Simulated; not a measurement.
**Single-point calculation of EuF$_{2}$**

The run: single-point calculation of EuF$_{2}$ (Fm-3m, 3 atoms in the cell). Method and program: DFT PBEsol+U, scalar-relativistic, plane waves, PAW, Ueff = 4 eV on Eu f, spin-polarised.

The structure was built on a prototype by a generator; it need not be a known phase. Figures and captions count atoms from 1; the log counts them from 0 in places.

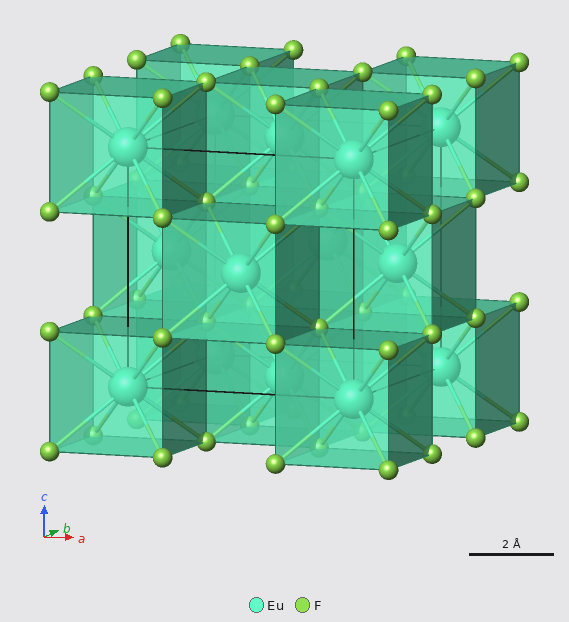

*The structure (polyhedral view of the cell 4 times as large as that of the calculation, set on its symmetry axes, seen slightly off an axis; polyhedra are completed across the faces of the cell). An atom can appear more than once, as a periodic image.*

### Input
```yaml
crystal:
  lattice:
    - [0.0, 2.90762699, 2.90762699]
    - [2.90762699, 0.0, 2.90762699]
    - [2.90762699, 2.90762699, 0.0]
  atoms:
    - { symbol: Eu, position: [0.0, 0.0, 0.0], spin: 7.0 }
    - { symbol: F, position: [0.25, 0.25, 0.25] }
    - { symbol: F, position: [0.75, 0.75, 0.75] }
basis:
  ecutwfc: 420
kpoints:
  mp_grid: { grid: [6, 6, 6] }
hamiltonian:
  xc: pbesol
  hubbard: { sites: [{ species: Eu, l: f, u_eff: 4.0 }] }
scf:
  occupations: { method: gaussian, width: 0.1 }
  lower_state_search: "off"
output:
  forces: true
  stress: true
  eigenvalues: true
  populations: true
  hubbard: { sites: [{ species: Eu, l: f }] }
magnetization:
  spin_polarized: true
```

Run on 8 threads of Intel Xeon (Granite Rapids), 32 GiB of memory available, shared host.

Launched with:
```bash
dft run input.yaml --threads 8 --pin off --max-ram 14336MiB --backend cpu --events-out ev --progress --plain --runs-dir out
```

### Output
```
Eu: projections on atomic orbitals take those of the free atom [Kr 4d10] 4f7 5s2 5p6 5d0 6s2, of charge +0.00 (hamiltonian.pseudopotentials.projection_atoms); the dataset's partial waves leave at most 1.0e-3 of an orbital's norm unspanned inside its sphere
F: projections on atomic orbitals take those of the free atom [He] 2s2 2p5, of charge +0.00 (hamiltonian.pseudopotentials.projection_atoms); the dataset's partial waves leave at most 1.6e-8 of an orbital's norm unspanned inside its sphere
Engine: dft, x86_64-unknown-linux-gnu
Pseudopotentials: kind: paw
Pseudopotential: Eu, paw, valence charge 17, recommended cutoff 420 eV (normal), Eu.paw
Pseudopotential: F, paw, valence charge 7, recommended cutoff 420 eV (normal), F.paw
Functional definition: PBEsol
  exchange = pbesol_x
  correlation = pbesol_c
Crystal: 3 atoms, lattice volume = 49.164 Å³
Basis set: ecut = 420 eV, 941 PW (Γ), exchange–correlation on 60×60×60 points (8 copies of the dense FFT grid, shifted against one another)
Bands: 23, of which v1, the nominal top of the filled ones, is band 16 counted from 1 (15 counted from 0)
Symmetry: 48 space group operations
Space group: Fm-3m (ITA 225), of the structure as read, at distance tolerance 3.7e-5 Å
Magnetic group: BNS 225.116 (UNI 1618), of the structure as read, at distance tolerance 3.7e-5 Å
k-points: 16 of 216
Non-local potential: Eu, projectors of the file, l = 0: 3, l = 1: 2, l = 2: 2, l = 3: 3
Non-local potential: F, projectors of the file, l = 0: 2, l = 1: 2, l = 2: 1
PAW form: soft (Blöchl's): semilocal exchange-correlation on the pseudo side does not see the compensation charge
PAW frozen core: Eu, regenerated for the run's functional, and the local potential with it (the file was generated under x = pbe(κ = 0.804, μ = 0.2195149727645171), c = pbe(β = 0.06672455060314922))
PAW frozen core: F, regenerated for the run's functional, and the local potential with it (the file was generated under x = pbe(κ = 0.804, μ = 0.2195149727645171), c = pbe(β = 0.06672455060314922))
PAW one-centre angular grid: Eu, 590 points (default); XC on 64 Gauss nodes
PAW one-centre angular grid: F, 110 points (default); XC on 64 Gauss nodes
Initial density: superposition of atomic densities (chi_scale 0.1, normalization cell)
Starting moments: Σ|m| = 7 μB on 1 of 3 sites
Initial wavefunctions: pseudopotential atomic-orbital guess
Functional: x = pbesol(κ = 0.804, μ = 0.12345679012345678), c = pbesol(β = 0.046)
SCF iter   1: F=—  HF=-10269.907213 eV  |F-HF|=—  |Δ(HF+E_count)|=         —  Δρ=2.99e-1 (↑2.99e-1 ↓2.25e-1)  dr2=5.40e0  dr2_m=3.02e1  M=7.000 μB ∫|m|=7.176 μB  β_m=1.00  ethr=3.10e-3  ⟨swp⟩=5.1  Hψ=2776  notcnv=0
preconditioner: auto → none  [insulator: Δε(μ)=3.448 eV  Ē_g=15.479 eV  σ=0.100 eV  W_gap=1.00  n_scr=14 (ndim 8)  ℏωp=28.5 eV  f_vac=0.000  D(μ)=0.00/eV (n_scr^D=0)  ε∞_Penn≈4.4]
SCF iter   2: F=—  HF=-10262.247471 eV  |F-HF|=—  |Δ(HF+E_count)|=    7.66e0  Δρ=4.47e-2 (↑4.47e-2 ↓2.45e-2)  dr2=5.37e-1  dr2_m=4.42e-1  M=7.000 μB ∫|m|=7.101 μB  β_m=1.00  ethr=3.10e-3  ⟨swp⟩=3.2  Hψ=2121  notcnv=0  defer=16
SCF iter   3: F=—  HF=-10265.141920 eV  |F-HF|=—  |Δ(HF+E_count)|=    2.89e0  Δρ=1.39e-2 (↑1.39e-2 ↓9.37e-3)  dr2=1.22e-1  dr2_m=1.24e-2  M=7.000 μB ∫|m|=7.082 μB  β_m=1.00  ethr=1.73e-3  ⟨swp⟩=3.4  Hψ=1846  notcnv=0  defer=16
SCF iter   4: F=—  HF=-10267.781992 eV  |F-HF|=—  |Δ(HF+E_count)|=    2.64e0  Δρ=6.11e-3 (↑6.11e-3 ↓3.36e-3)  dr2=4.63e-3  dr2_m=9.72e-3  M=7.000 μB ∫|m|=7.073 μB  β_m=0.30  ethr=3.93e-4  ⟨swp⟩=3.1  Hψ=1827  notcnv=0  defer=32
Mixer restart at iter 4: flushing history
spin-set hold released at iteration 4 (site moments contracting): the magnetisation degrees of freedom join the quasi-Newton model from the next iteration; the mixer history was flushed
SCF iter   5: F=—  HF=-10269.564237 eV  |F-HF|=—  |Δ(HF+E_count)|=    1.78e0  Δρ=6.28e-3 (↑2.72e-3 ↓6.28e-3)  dr2=4.76e-3  dr2_m=8.74e-3  M=7.000 μB ∫|m|=7.070 μB  β_m=0.65  ethr=1.49e-5  ⟨swp⟩=2.6  Hψ=1721  notcnv=0  defer=32
SCF iter   6: F=—  HF=-10271.003156 eV  |F-HF|=—  |Δ(HF+E_count)|=    1.44e0  Δρ=1.78e-2 (↑1.78e-2 ↓3.86e-3)  dr2=1.69e-1  dr2_m=2.95e-2  M=7.000 μB ∫|m|=7.051 μB  β_m=0.49  ethr=1.49e-5  ⟨swp⟩=4.2  Hψ=2692  notcnv=0  defer=45
SCF iter   7: F=—  HF=-10270.931016 eV  |F-HF|=—  |Δ(HF+E_count)|=   7.21e-2  Δρ=2.77e-3 (↑2.77e-3 ↓1.92e-3)  dr2=5.32e-4  dr2_m=2.37e-3  M=7.000 μB ∫|m|=7.061 μB  β_m=0.62  ethr=1.49e-5  ⟨swp⟩=3.7  Hψ=1964  notcnv=0  defer=46
SCF iter   8: F=—  HF=-10270.933737 eV  |F-HF|=—  |Δ(HF+E_count)|=   2.72e-3  Δρ=1.11e-3 (↑1.03e-3 ↓1.11e-3)  dr2=7.76e-4  dr2_m=2.19e-4  M=7.000 μB ∫|m|=7.060 μB  β_m=0.57  ethr=1.71e-6  ⟨swp⟩=2.0  Hψ=1375  notcnv=0  defer=46
SCF iter   9: F=—  HF=-10270.933660 eV  |F-HF|=—  |Δ(HF+E_count)|=   7.65e-5  Δρ=4.43e-4 (↑3.29e-4 ↓4.43e-4)  dr2=7.08e-5  dr2_m=4.36e-5  M=7.000 μB ∫|m|=7.061 μB  β_m=0.54  ethr=1.71e-6  ⟨swp⟩=2.1  Hψ=1118  notcnv=0  defer=46
SCF iter  10: F=—  HF=-10270.933654 eV  |F-HF|=—  |Δ(HF+E_count)|=   6.27e-6  Δρ=9.28e-5 (↑2.82e-5 ↓9.28e-5)  dr2=1.49e-6  dr2_m=1.59e-6  M=7.000 μB ∫|m|=7.061 μB  β_m=0.77  ethr=2.28e-7  ⟨swp⟩=2.5  Hψ=1186  notcnv=0  defer=46
iter 11 met the thresholds in force, and the SCF goes on: an eigenvalue changes by 1.62 meV, over its tolerance of 0.50 meV (output.eigenvalues, Limitations)
SCF iter  11: F=-10270.933655 eV  HF=-10270.933655 eV  |F-HF|=7.70e-8  |Δ(HF+E_count)|=   8.89e-7  Δρ=9.38e-6 (↑9.38e-6 ↓4.51e-6)  dr2=7.80e-8  dr2_m=4.95e-9  M=7.000 μB ∫|m|=7.061 μB  β_m=0.82  ethr=3.23e-10  ⟨swp⟩=7.1  Hψ=4187  notcnv=0
iter 12 met the thresholds in force, and the SCF goes on: an eigenvalue changes by 0.09 meV, over its tolerance of 0.05 meV (output.eigenvalues, Limitations)
SCF iter  12: F=-10270.933655 eV  HF=-10270.933655 eV  |F-HF|=1.04e-10  |Δ(HF+E_count)|=   2.51e-8  Δρ=1.24e-6 (↑1.24e-6 ↓7.17e-7)  dr2=4.45e-10  dr2_m=2.72e-10  M=7.000 μB ∫|m|=7.061 μB  β_m=1.00  ethr=2.51e-10  ⟨swp⟩=3.1  Hψ=2569  notcnv=0
Mixer restart at iter 12: flushing history
SCF iter  13: F=-10270.933655 eV  HF=-10270.933655 eV  |F-HF|=1.06e-9  |Δ(HF+E_count)|=  7.46e-10  Δρ=1.01e-6 (↑1.01e-6 ↓3.81e-7)  dr2=6.59e-10  dr2_m=7.96e-11  M=7.000 μB ∫|m|=7.061 μB  ethr=1.44e-12  ⟨swp⟩=1.1  Hψ=2053  notcnv=0
SCF 1 converged in 13 iterations: F = -10270.933655 eV  dr2 = 6.59e-10
  greatest PAW one-centre occupation: 1.000 electrons in one spin orbital (limit 2), on the Eu atom at site 0 (counted from 0), in its partial waves of l = 0
```

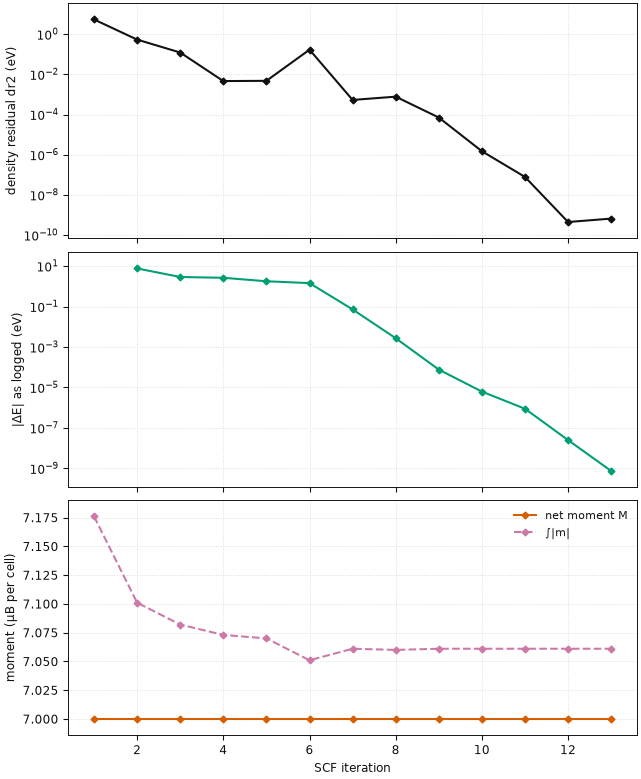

*Convergence of the self-consistent field: density residual dr2, size of the energy change and magnetic moment against the SCF iteration.*

The residual comes down, with one marked jump up, by a factor of about 40, at step 6. The net moment stays at 7.0 μB per cell.

```
SCF converged after 13 iterations
an eigenvalue changed by more than its tolerance at an iteration that met the thresholds in force, so the SCF went on 2 times, its first undamped step at iteration 12: the last check found none over its tolerance
Magnetization: 7.0000 μB (19.0000 up, 12.0000 down)
Absolute magnetization: 7.0607 μB (∫|ρ↑−ρ↓|, with the PAW one-centre terms)
Spin contamination: 0.0053 ħ² per cell (⟨S²⟩ above its minimum at these occupations)
Per-site moments (μB) at R_I (Å): [(6.761567246171221, 1.0387075207035787), (-0.004964623492174315, 1.0387075207035787), (-0.004964623492174011, 1.0387075207035787)]
Free energy (F): -10270.933655 eV
Harris-Foulkes:  -10270.933655 eV  (|F-HF|=1.06e-9)
Internal energy: -10270.933655 eV  (E = F + TS)
E sigma→0 (E₀):  -10270.933655 eV
Fermi energy:    10.414618 eV
--- Per-component energies (eV) ---
  E_band       = -49.671488
  E_kinetic    = 762.163955
  E_local      = -3043.277315  (includes V_loc(G=0)·N_el)
  E_nonlocal   = 635.020185
  E_hartree    = 1189.381543
  E_xc         = -332.575568
  E_vxc        = -404.430948  (∫ρ·V_xc dr)
  E_hubbard    = 0.069719  (on-site DFT+U / exact-exchange correction)
  E_vhub       = -13.882009  (the Hubbard potential's part of the band-sum identity)
  E_paw        = -6680.765620  (= ΣΔE_a)
  E_vpaw       = -364.031108  (= ΣTr[D̂ρ^β])
  E_aug_tail   = 0.004124  (compensation charges beyond the density's cutoff)
  E_ewald      = -2801.626396
  E_core_change = 0.671716  (= ΣΔE_core)
  E_smearing   = -0.000000  (= −TS)
  E_closure    = 0.000000  (closes the sum)
  Σ components = -10270.933655   (vs F -10270.933655, Δ=0.00e0)
--- Forces (eV/Å), atoms counted from 1 ---
  atom   1  Eu    -0.00000000    -0.00000000    -0.00000000
  atom   2  F     -0.00000000    -0.00000000     0.00000000
  atom   3  F      0.00000000     0.00000000     0.00000000
  max |Σ_I F_I| component: 1.16e-17 eV/Å
--- Stress (GPa, compression-positive) ---
       -1.001204      -0.000000      -0.000000
        0.000000      -1.001204       0.000000
       -0.000000       0.000000      -1.001204
  P = ⅓ Tr σ = -1.0012 GPa (-10.012 kbar)
--- Band table (eV; the first three rows and the last of 32) ---
  k-point 0 ↑: bands = ["-30.2090", "-14.6030", "-14.1652", "-9.0307", "-9.0307", "-9.0307", "2.8809", "2.8809", "2.8809", "4.4950", "4.4950", "4.4950", "9.5261", "9.5261", "9.5261", "9.5920", "9.5981", "9.5981", "9.5981", "11.0886", "13.9583", "13.9583", "16.6236"]
  k-point 1 ↑: bands = ["-30.2012", "-14.6417", "-14.2071", "-9.0491", "-9.0491", "-8.9791", "2.9988", "2.9988", "3.1292", "4.2511", "4.4238", "4.4238", "9.5080", "9.5080", "9.5273", "9.5403", "9.5927", "9.5927", "9.6055", "11.7830", "13.9967", "13.9967", "16.3015"]
  k-point 2 ↑: bands = ["-30.1856", "-14.6850", "-14.3290", "-9.0857", "-9.0857", "-8.8659", "3.2530", "3.2530", "3.6260", "3.8717", "4.2677", "4.2677", "9.4153", "9.4698", "9.4698", "9.5298", "9.5953", "9.5953", "9.6421", "13.1745", "14.0769", "14.0769", "15.6727"]
  k-point 15 ↓: bands = ["-27.0473", "-14.6588", "-14.4717", "-6.9778", "-6.8064", "-6.4929", "2.8885", "3.6585", "4.0189", "4.2521", "4.4258", "4.6063", "12.9964", "15.3102", "15.9181", "16.3161", "17.8863", "17.9431", "17.9536", "18.0948", "18.1620", "18.1737", "18.1910"]
Occupation matrices written to [file]
--- Löwdin populations: 3 sites ---
  site symbol       q [e]    m [muB]
     0     Eu     16.1647     7.0081
     1      F      7.3952    -0.0067
     2      F      7.3952    -0.0067
  spilling = 0.001450 (of n_electrons = 31.000000)
--- Occupation matrices: 1 shell (run DFT+U table (all-electron-ortho-atomic); ε = 3.10e-5) ---
  Eu0 f_4F: site group Oh (m-3m)
  Eu0 f_4F up     Tr n = 6.9879  λ = 0.997 0.997 0.997 0.998 0.999 0.999 0.999  [3× z3 0.33 (T1u 1.00) T1u(1.00) | xyz 1.00 (A2u 1.00) A2u(1.00) | 3× z(x2-y2) 0.33 (T2u 1.00) T2u(1.00)]
  Eu0 f_4F dn     Tr n = 0.0229  λ = 0.002 0.002 0.002 0.003 0.003 0.003 0.008  [3× z(x2-y2) 0.33 (T2u 1.00) T2u(1.00) | 3× z3 0.33 (T1u 1.00) T1u(1.00) | xyz 1.00 (A2u 1.00) A2u(1.00)]
  Tr n, λ and their labels are of the run-group-symmetrised matrices; stabiliser: 48 of 96 elements of G0×{1,Θ} (closed), max defect 4.0e-15 at τ = 6.6e-6
```

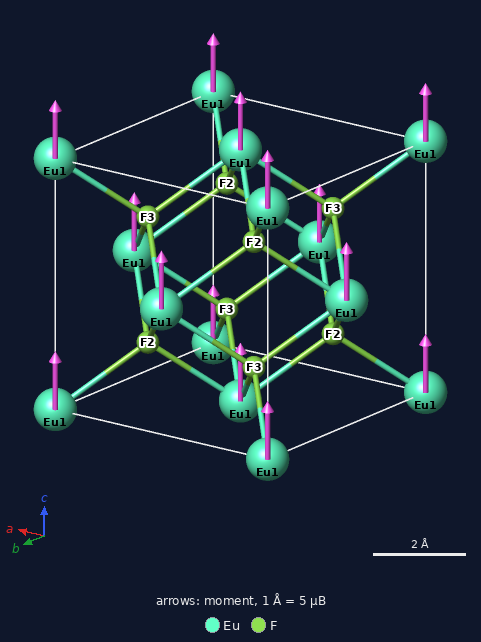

*Magnetic moments of the sites as pink arrows (ball-and-stick view of the cell 4 times as large as that of the calculation, set on its symmetry axes, seen at an oblique angle; atoms are numbered from 1 in the order of the input); small moments hardly show. The run is collinear, so the axis drawn is arbitrary.*

Site moments: Eu1 (6.76 μB). They are counted near the atoms and needn't add up to the moment of the cell.

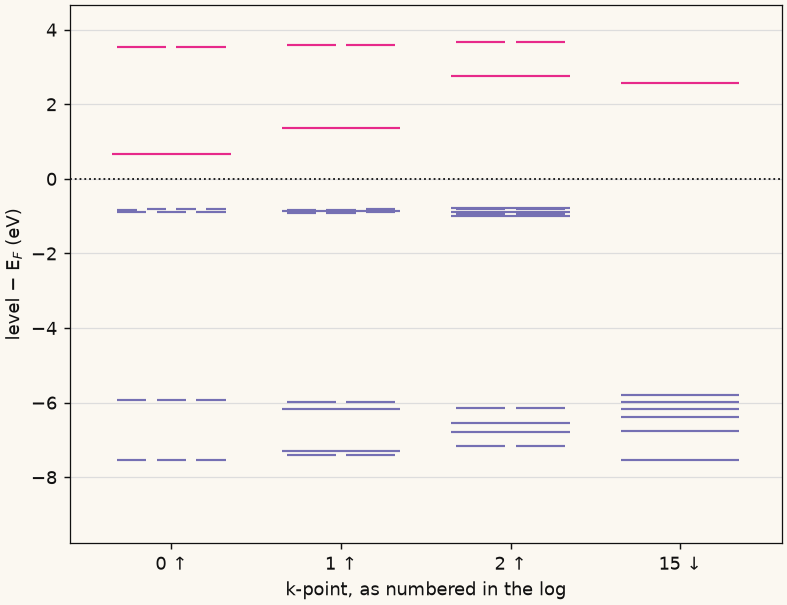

*Kohn–Sham levels near the Fermi level (dotted) at the few k-points that the log prints; levels within 0.02 eV of each other stand side by side.*

Among these points the highest filled and lowest empty levels are 1.45 eV apart; the gap on the full mesh, 1.37 eV, has an edge at a point that isn't printed.

### Summary

- outcome: converged
- space group (tolerance 0.01 Å): Fm-3m (225)
- electrons treated: 31
- free energy: −10270.9337 eV
- Fermi energy: 10.415 eV
- gap on the k-point mesh: 1.37 eV
- net moment of the cell: 7.00 μB
- integrated absolute moment: 7.06 μB
- pressure: −1.00 GPa
- largest force (length of the vector): under 0.001 eV/Å
- wall time: 0.77 s (CPU time 3.4 s)
- peak memory: 0.46 GiB

### Notes

The electronic state found may not be the lowest one. DFT+U on an f shell has many self-consistent states, and spin–orbit coupling is left out here.
